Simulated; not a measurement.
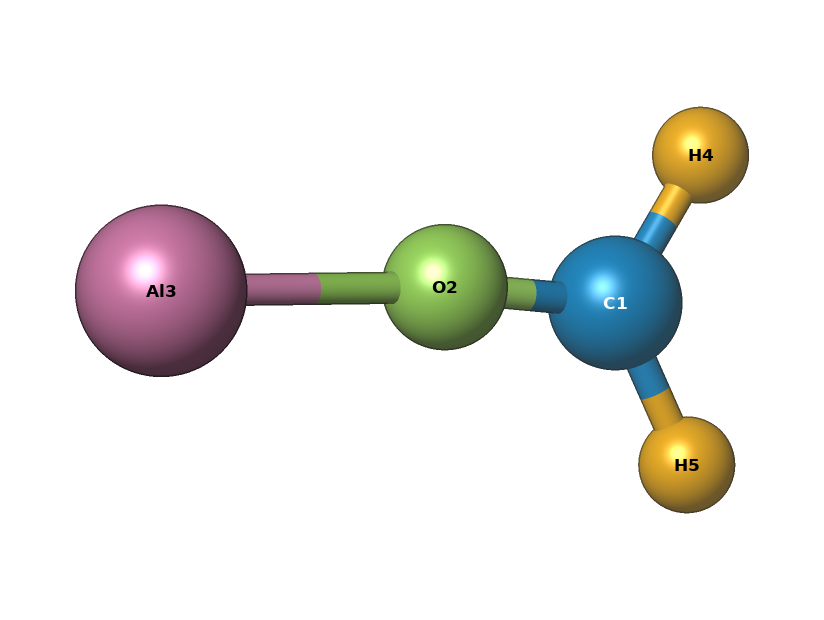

The atoms are numbered. The species has charge +1 and is a spin singlet. The geometry was computed by an optimisation with PBE-D4/def2-SVP. No frequency run is at hand to confirm it as a minimum.

List the bonds and their lengths.

| bond | length (Å) |
| --- | --- |
| C1–O2 | 1.233 |
| C1–H4 | 1.117 |
| C1–H5 | 1.118 |
| O2–Al3 | 2.051 |

Cost: the run behind this (5 atoms in its input) took 15 s (wall time) on 2 threads of Arm Neoverse V1. The host was shared, and the program was a development build.
